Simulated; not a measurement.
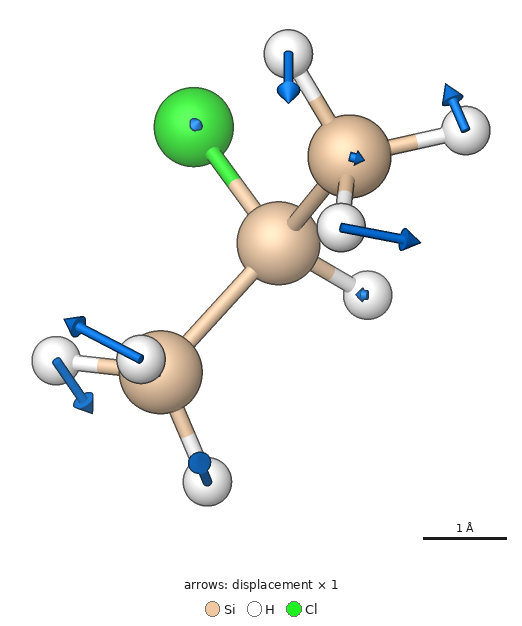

This is a relaxation of Si₃H₇Cl. The starting structure is drawn; blue arrows show the displacements, at their true length. The two geometries are superimposed by the best rigid fit.

The picture is a ball-and-stick view, seen from a free direction.

The run prepares the start of a later molecular dynamics calculation, from a guessed geometry.

Theory: RKS BHLYP/STO-3G. (no spin polarisation; force threshold 0.02 eV/Å; at most 40 steps)

Question: Atoms of which element are displaced furthest, and by how much?

Answer: Hydrogen: up to 1.23 Å, against 0.20 Å for silicon.

Question: Describe the change and its energy.

Answer: The energy falls by 0.214 eV in 19 accepted moves (22 points after the start). The largest force component goes from 1.3 to 0.015 eV/Å. The line search rejected the trial steps at points 5, 10, 19 of the run, counted from 0. The forces were under the threshold at step 17 (counted from 0), but the run went on from there. The largest move after the best rigid fit is that of an H atom, 1.23 Å. By element the largest moves are H 1.23 Å, Si 0.20 Å, Cl 0.16 Å. Among the contacts that change: Si–Si 2.218 → 2.255 Å, H–Si 1.460 → 1.432 Å, Cl–Si 2.130 → 2.117 Å. Among the angles between lasting bonds that change: Si–Si–Si 109.5° → 115.9°, H–Si–Cl 109.4° → 104.1°. Among other motions, groups turn about Si–Si by about 50°, Si–Si by about 35°.

Limits of the set-up: STO-3G is a minimal basis, so the numbers are rough.

The BHLYP/STO-3G relaxation behind this (11 atoms in its input) took 60 s of wall time on one thread of Intel Xeon Platinum 8259CL (Skylake/Cascade Lake), with a peak memory of 0.14 GiB. Command: `dft run input.yaml --threads 1 --pin off --max-ram 2048MiB --backend cpu --events-out ev --progress --plain --runs-dir out`. The host was shared with other jobs. The program was a development build.
